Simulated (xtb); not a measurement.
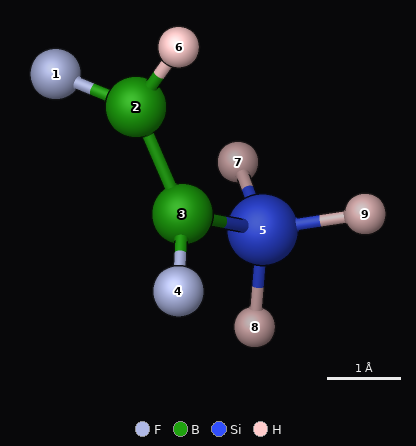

The structure (ball-and-stick view, seen at a tilt; atoms are numbered from 1 in the order of the input). Bond lengths as drawn: B–B 1.66 Å, B–F 1.33 Å, B–H 1.19 Å, B–Si 2.00 Å and H–Si 1.47 Å.

## Energy and gradient calculation, with input and output: B2SiH4F2

System: B2SiH4F2, SMILES FBB(F)[SiH3].
Method: GFN0-xTB (xtb 6.7.1).

The geometry comes from this level: GFN2-xTB.

Input (coord)
```
$coord
     -3.716316499428      3.299348430029     -0.230376511853  f
     -2.637075012393      1.620288973777      1.283275216711  b
     -1.244063399625     -0.985586660299      0.256398040589  b
     -2.185978489183     -3.307285279753      0.377189334475  f
      2.307998105050     -0.770687005406     -1.022285141639  si
     -2.447025256039      2.339669914899      3.398200003608  h
      2.982422461668      1.711921793560     -2.059423530617  h
      2.813877788613     -2.629138162669     -3.020216984161  h
      4.126160301337     -1.278532004138      1.017239572886  h
$end
```

File xtb.inp
```
$chrg 0
$spin 0
$end
```

Launch command:
```bash
xtb coord --grad --input xtb.inp --gfn 0 --parallel 1 > coord.out 2> xtb.err
```

Output
```
* xtb version 6.7.1
   ID    Z sym.   atoms
    1    9 f      1, 4
    2    5 b      2, 3
    3   14 si     5
    4    1 h      6-9

           -------------------------------------------------
          |                Calculation Setup                |
           -------------------------------------------------

          program call               : xtb coord --grad --input xtb.inp --gfn 0 --parallel 1
          coordinate file            : coord
          omp threads                :                     1

           -------------------------------------------------
          |                 G F N 0 - x T B                 |
           -------------------------------------------------

      * Hamiltonian:
        H0-scaling (s, p, d)           2.000000    2.486800    2.270000
        zeta-weighting                 1.000000
      * Dispersion:
        s8                             2.850000
        a1                             0.800000
        a2                             4.600000
        s9                             0.000000
      * Repulsion:
        kExp                           1.500000
        rExp                           1.000000
      * Coulomb:
        alpha                          0.000000
        third order                    atomic
        anisotropic                    false
      * Polar bond correction:
        rad-shift                      0.053700
        strength                      -0.012900
        en-exp                         3.484700
        en-scale                       0.509700

          ...................................................
          :                      SETUP                      :
          :.................................................:
          :  # basis functions                  34          :
          :  # atomic orbitals                  33          :
          :  # shells                           19          :
          :  # electrons                        28          :
          :  electronic temp.          300.0000000     K    :
          :  accuracy                    1.0000000          :
          :  -> integral cutoff          0.2500000E+02      :
          :  -> integral neglect         0.1000000E-07      :
          ...................................................
  Checking positiv definite overlap ...  done.

         #    Occupation            Energy/Eh            Energy/eV
      -------------------------------------------------------------
         1        2.0000           -0.8142929             -22.1580
       ...           ...                  ...                  ...
         8        2.0000           -0.4630853             -12.6012
         9        2.0000           -0.4519756             -12.2989
        10        2.0000           -0.4499172             -12.2429
        11        2.0000           -0.4490234             -12.2185
        12        2.0000           -0.4439453             -12.0804
        13        2.0000           -0.4134510             -11.2506
        14        2.0000           -0.3682025             -10.0193 (HOMO)
        15                         -0.2796782              -7.6104 (LUMO)
        16                         -0.2506308              -6.8200
        17                         -0.2281778              -6.2090
        18                         -0.2069951              -5.6326
        19                         -0.1898416              -5.1659
       ...                                ...                  ...
        33                          0.8101018              22.0440
      -------------------------------------------------------------
                  HL-Gap            0.0885243 Eh            2.4089 eV
             Fermi-level            0.0000000 Eh            0.0000 eV

 EHT (total)                   0 d,  0 h,  0 min,  0.002 sec
 EHT setup                      ...        0 min,  0.000 sec (  2.779%)
 Coordination number            ...        0 min,  0.000 sec (  1.190%)
 EEQ model density              ...        0 min,  0.000 sec (  1.274%)
 D4 Dispersion                  ...        0 min,  0.000 sec (  4.426%)
 Integral evaluation            ...        0 min,  0.001 sec ( 29.003%)
 Cholesky factorization         ...        0 min,  0.000 sec (  1.415%)
 Zeroth order Hamiltonian       ...        0 min,  0.000 sec ( 12.075%)
 Gradient calculation           ...        0 min,  0.001 sec ( 44.811%)

         :::::::::::::::::::::::::::::::::::::::::::::::::::::
         ::                     SUMMARY                     ::
         :::::::::::::::::::::::::::::::::::::::::::::::::::::
         :: total energy             -14.432356781542 Eh    ::
         :: gradient norm              0.070374652337 Eh/a0 ::
         :: HOMO-LUMO gap              2.408867956893 eV    ::
         ::.................................................::
         :: H0 energy                -14.450981400089 Eh    ::
         :: repulsion energy           0.119298241968 Eh    ::
         :: electrostat energy        -0.079438554632 Eh    ::
         :: -> Gsolv                   0.000000000000 Eh    ::
         ::    -> Gsasa                0.000000000000 Eh    ::
         ::    -> Gshift               0.000000000000 Eh    ::
         :: dispersion energy         -0.001842085561 Eh    ::
         :: short-range corr.         -0.019392983228 Eh    ::
         :: add. restraining           0.000000000000 Eh    ::
         :: total charge               0.000000000000 e     ::
         :::::::::::::::::::::::::::::::::::::::::::::::::::::

           -------------------------------------------------
          |                Property Printout                |
           -------------------------------------------------

    * Orbital Energies and Occupations

         #    Occupation            Energy/Eh            Energy/eV
      -------------------------------------------------------------
         1        2.0000           -0.8142929             -22.1580
         2        2.0000           -0.8128732             -22.1194
         3        2.0000           -0.6192467             -16.8506
         4        2.0000           -0.5198098             -14.1447
         5        2.0000           -0.4740216             -12.8988
         6        2.0000           -0.4737192             -12.8906
         7        2.0000           -0.4719270             -12.8418
         8        2.0000           -0.4630853             -12.6012
         9        2.0000           -0.4519756             -12.2989
        10        2.0000           -0.4499172             -12.2429
        11        2.0000           -0.4490234             -12.2185
        12        2.0000           -0.4439453             -12.0804
        13        2.0000           -0.4134510             -11.2506
        14        2.0000           -0.3682025             -10.0193 (HOMO)
        15                         -0.2796782              -7.6104 (LUMO)
        16                         -0.2506308              -6.8200
        17                         -0.2281778              -6.2090
        18                         -0.2069951              -5.6326
        19                         -0.1898416              -5.1659
        20                         -0.1014937              -2.7618
        21                         -0.1007405              -2.7413
        22                         -0.0969415              -2.6379
        23                         -0.0774030              -2.1062
        24                         -0.0732107              -1.9922
        25                         -0.0406090              -1.1050
       ...                                ...                  ...
        33                          0.8101018              22.0440
      -------------------------------------------------------------
                  HL-Gap            0.0885243 Eh            2.4089 eV
             Fermi-level            0.0000000 Eh            0.0000 eV

     #   Z          covCN         q      C6AA      α(0)
     1   9 f        0.722    -0.208    11.373     3.886
     2   5 b        2.617     0.035    36.112     9.884
     3   5 b        2.610    -0.003    37.270    10.049
     4   9 f        0.724    -0.209    11.389     3.888
     5  14 si       3.679     0.475   138.313    21.747
     6   1 h        0.933     0.104     1.752     2.069
     7   1 h        0.917    -0.066     4.510     3.322
     8   1 h        0.917    -0.059     4.314     3.248
     9   1 h        0.916    -0.069     4.587     3.350

 Mol. C6AA /au·bohr⁶  :       1430.419629
 Mol. C8AA /au·bohr⁸  :      52052.272180
 Mol. α(0) /au        :         61.442973

Wiberg/Mayer (AO) data.
largest (>0.10) Wiberg bond orders for each atom

 ---------------------------------------------------------------------------
     #   Z sym  total        # sym  WBO       # sym  WBO       # sym  WBO
 ---------------------------------------------------------------------------
     1   9 f    1.032 --     2 b    0.983
     2   5 b    2.940 --     1 f    0.983     3 b    0.954     6 h    0.883
     3   5 b    2.941 --     4 f    0.997     2 b    0.954     5 si   0.923
     4   9 f    1.060 --     3 b    0.997
     5  14 si   3.754 --     3 b    0.923     8 h    0.894     9 h    0.894
                             7 h    0.893
     6   1 h    0.919 --     2 b    0.883
     7   1 h    0.910 --     5 si   0.893
     8   1 h    0.911 --     5 si   0.894
     9   1 h    0.911 --     5 si   0.894
 ---------------------------------------------------------------------------

Topologies differ in total number of bonds
Writing topology from bond orders to xtbtopo.mol

 dipole moment from electron density (au)
     X       Y       Z
  -0.6130  -0.1109   0.4088  total (Debye):    1.894

           -------------------------------------------------
          | TOTAL ENERGY              -14.432356781542 Eh   |
          | GRADIENT NORM               0.070374652337 Eh/α |
          | HOMO-LUMO GAP               2.408867956893 eV   |
           -------------------------------------------------

------------------------------------------------------------------------
------------------------------------------------------------------------
 total:
 *  cpu-time:     0 d,  0 h,  0 min,  0.009 sec
 * ratio c/w:     1.000 speedup
 SCF:
 *  cpu-time:     0 d,  0 h,  0 min,  0.002 sec
 * ratio c/w:     0.999 speedup
```

Summary

```json
{"quantity": "outcome", "value": "converged"}
{"quantity": "electrons treated", "value": "28"}
{"quantity": "total energy", "value": "−14.432357 hartree"}
{"quantity": "dispersion energy", "value": "−0.001842 hartree"}
{"quantity": "basis functions", "value": "34"}
{"quantity": "largest force", "value": "2.224 eV/Å"}
{"quantity": "HOMO", "value": "−10.02 eV"}
{"quantity": "LUMO", "value": "−7.61 eV"}
{"quantity": "dipole moment", "value": "1.89 D"}
{"quantity": "hardware", "value": "1 thread of Intel Xeon (Sapphire Rapids), 64 GiB of memory available, shared host"}
{"quantity": "peak memory", "value": "0.069 GiB"}
```
